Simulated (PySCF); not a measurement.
# Run report: Ta, atomic calculation

System: Ta, configuration 1s2 2s2 2p6 3s2 3p6 3d10 4s2 4p6 4d10 4f14 5s2 5p6 5d4 6s1, multiplicity 4.
Method: unrestricted HF, aug-cc-pwCVTZ-PP with ECP60, scalar-relativistic core potential (PySCF).

### Results in brief

- outcome: converged
- total energy (valence electrons, under a core potential): −56.669338 hartree
- ⟨S²⟩: 4.738
- ⟨L²⟩: 6.08
- SCF iterations: 10
- hardware: 1 CPU thread, shared host
- CPU time: 5.7 s (integrals apart)

### Notes

This is not the ground configuration of the species. ⟨S²⟩ is 4.74 where a pure state of this multiplicity has 3.75, so the determinant is spin-contaminated.

### The input
```python
from pyscf import gto, scf, dft, mp, cc
mol = gto.M(atom="Ta 0 0 0", charge=0, spin=3, symmetry="D2h",
            basis="aug-cc-pwCVTZ-PP",
            ecp="aug-cc-pwCVTZ-PP")
mf = scf.UHF(mol)
mf.irrep_nelec = {'Ag': (2, 2), 'B1g': (1, 0), 'B2g': (1, 0), 'B3g': (1, 0), 'B1u': (1, 1), 'B2u': (1, 1), 'B3u': (1, 1)}
mf.kernel()
```

The script is an equivalent of what the driver set up; the driver started from orbitals of its own, so the log can be shorter than this script's would be, and it computed the properties (radii, ⟨L²⟩, response) afterwards. It held the occupations shell by shell, which the script's counts by irreducible representation don't always enforce.

### Log (extracts)
```
damping factor = 0
level_shift factor = 0
DIIS = <class 'pyscf.scf.diis.CDIIS'>
diis_start_cycle = 1
diis_space = 10
diis_damp = 0
SCF conv_tol = 1e-09
SCF conv_tol_grad = None
number electrons alpha = 8  beta = 5
cycle= 1 E= -56.6691167936195  delta_E= -0.00382  |g|= 0.0198  |ddm|= 0.0497
cycle= 2 E= -56.6695548406493  delta_E= -0.000438  |g|= 0.00825  |ddm|= 0.0254
cycle= 3 E= -56.6699708888293  delta_E= -0.000416  |g|= 0.0081  |ddm|= 0.0321
cycle= 4 E= -56.669744424973  delta_E= 0.000226  |g|= 0.00707  |ddm|= 0.0185
cycle= 5 E= -56.6693374110168  delta_E= 0.000407  |g|= 0.00308  |ddm|= 0.0642
cycle= 6 E= -56.6693372920129  delta_E= 1.19e-07  |g|= 0.000609  |ddm|= 0.0254
cycle= 7 E= -56.6693381559005  delta_E= -8.64e-07  |g|= 0.000137  |ddm|= 0.00366
cycle= 8 E= -56.6693381970738  delta_E= -4.12e-08  |g|= 3.81e-05  |ddm|= 0.000915
cycle= 9 E= -56.6693382023966  delta_E= -5.32e-09  |g|= 6.39e-06  |ddm|= 0.000295
cycle= 10 E= -56.6693382024947  delta_E= -9.81e-11  |g|= 2.28e-06  |ddm|= 4.58e-05
converged SCF energy = -56.6693382024947  <S^2> = 4.7378844  2S+1 = 4.4667144
```

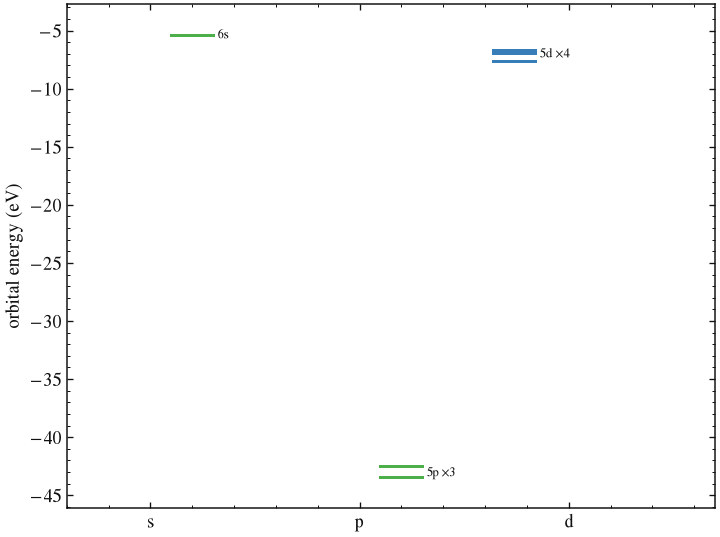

Figure 1. Orbital energies of the mean field, from the top down to −43.4 eV, by angular momentum, α spin at the left of each column and β at the right; ×n counts the orbitals under one label. The highest filled orbital is 6s β at −5.39 eV, the lowest empty one s α at −0.907 eV.

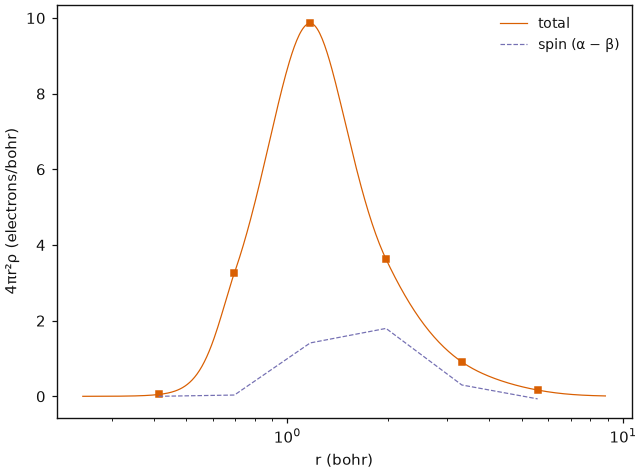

Figure 2. Spherically averaged radial density 4πr²ρ of the mean field (valence electrons alone, under a core potential) and its spin part; markers are the stored points, which are sparse, and the line is a monotone interpolation between them. The largest stored value is 9.86 electrons/bohr at r = 1.2 bohr. Root-mean-square radii of the shells: 5s 1.20, 5p 1.41, 5d 2.46, 6s 4.35 bohr.
